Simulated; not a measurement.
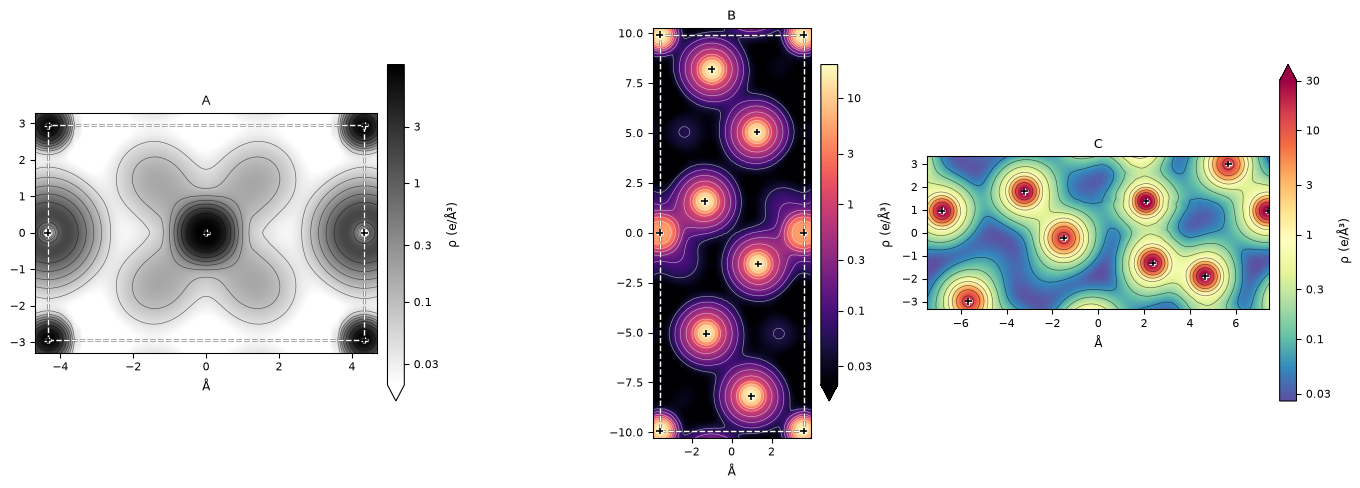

The valence charge density (pseudo) of 3 systems, each on a plane through atoms (crosses mark nuclei in the plane).

All numbers below come from DFT, r2SCAN+rVV10, plane waves, PAW.

System 1: Sn$_{2}$GeAs$_{4}$, the (010) plane of the conventional cell. Space group C2/m; a cell that goes back to a database of computed crystals (as listed there, or changed since), not necessarily the ambient phase; started from the Ti2NiS4-12 prototype, which need not be the ambient phase.

```cif
data_structure
_symmetry_space_group_name_H-M 'P 1'
_symmetry_Int_Tables_number 1
_cell_length_a 14.2319
_cell_length_b 3.8971
_cell_length_c 6.6480
_cell_angle_alpha 90.000
_cell_angle_beta 115.618
_cell_angle_gamma 90.000
_cell_volume 332.47
loop_
_atom_site_label
_atom_site_type_symbol
_atom_site_fract_x
_atom_site_fract_y
_atom_site_fract_z
_atom_site_occupancy
Sn1 Sn 0.30684 0.00000 0.26907 1
Sn2 Sn 0.80684 0.50000 0.26907 1
Sn3 Sn 0.19316 0.50000 0.73093 1
Sn4 Sn 0.69316 0.00000 0.73093 1
Ge1 Ge 0.00000 0.00000 0.00000 1
Ge2 Ge 0.50000 0.50000 0.00000 1
As1 As 0.07051 0.00000 0.45084 1
As2 As 0.57051 0.50000 0.45084 1
As3 As 0.42949 0.50000 0.54916 1
As4 As 0.92949 0.00000 0.54916 1
As5 As 0.35925 0.00000 0.92875 1
As6 As 0.85925 0.50000 0.92875 1
As7 As 0.14075 0.50000 0.07125 1
As8 As 0.64075 0.00000 0.07125 1
```

System 2: NaNbI$_{6}$, the (100) plane of the conventional cell. Space group R-3; a cell that goes back to a database of computed crystals (as listed there, or changed since), not necessarily the ambient phase; started from the MgTiF6-148 prototype, which need not be the ambient phase.

```
CELL_PARAMETERS angstrom
-3.60865 6.25036 0.00000
7.21730 0.00000 0.00000
0.00000 0.00000 -19.86199
ATOMIC_POSITIONS crystal
Na 0.66667 0.33333 0.83333
Na 0.00000 0.00000 0.50000
Na 0.33333 0.66667 0.16667
Nb 0.33333 0.66667 0.66667
Nb 0.66667 0.33333 0.33333
Nb 0.00000 0.00000 0.00000
I 0.03242 0.33958 0.74580
I 0.36575 0.00624 0.41247
I 0.69909 0.67291 0.07913
I 0.66042 0.69284 0.74580
I 0.99376 0.35951 0.41247
I 0.32709 0.02618 0.07913
I 0.02618 0.69909 0.92087
I 0.35951 0.36575 0.58753
I 0.69284 0.03242 0.25420
I 0.67291 0.97382 0.92087
I 0.00624 0.64049 0.58753
I 0.33958 0.30716 0.25420
I 0.30091 0.32709 0.92087
I 0.63425 0.99376 0.58753
I 0.96758 0.66042 0.25420
I 0.30716 0.96758 0.74580
I 0.64049 0.63425 0.41247
I 0.97382 0.30091 0.07913
```

System 3: LiTiCl$_{5}$, the (110) plane of the conventional cell. Space group P4/mmm; a cell that goes back to a database of computed crystals (as listed there, or changed since), not necessarily the ambient phase; started from the MgPPd5-123 prototype, which need not be the ambient phase; computed without spin polarisation.

```
Li Ti Cl
1.0
     4.16265    0.00000    0.00000
     0.00000    4.16265    0.00000
     0.00000    0.00000    8.68746
Li Ti Cl
1 1 5
Direct
  0.50000 0.50000 0.00000
  0.00000 0.00000 0.50000
  0.00000 0.50000 0.33262
  0.00000 0.50000 0.66738
  0.50000 0.00000 0.33262
  0.50000 0.00000 0.66738
  0.00000 0.00000 0.00000
```

Which map belongs to which system?

Panel A is system 3, LiTiCl$_{5}$: the plane holds Li, Ti and Cl. Li–Cl (2.94 Å): the density is about 0.11 e/Å³ at the midpoint, with its minimum of 0.03 e/Å³ about 1.0 Å from Li. Panel B is system 2, NaNbI$_{6}$: the plane holds Na, Nb and I. Nb–I (2.76 Å): ρ is about 0.44 e/Å³ halfway. Panel C is system 1, Sn$_{2}$GeAs$_{4}$: the plane holds Sn, Ge and As. As–As (2.36 Å): the density is about 0.63 e/Å³ at the midpoint.

Run times: 3 timed runs behind this (r2SCAN+rVV10 relaxation; inputs of 7 to 8 atoms) needed 62 s to 3.3 min of wall time each, on 4 threads of Arm Neoverse V1. Launch command: `dft run input.yaml --threads 4 --pin off --max-ram 4608MiB --backend cpu --events-out ev --progress --plain --runs-dir out`. The hosts were shared, and the program was a development build.
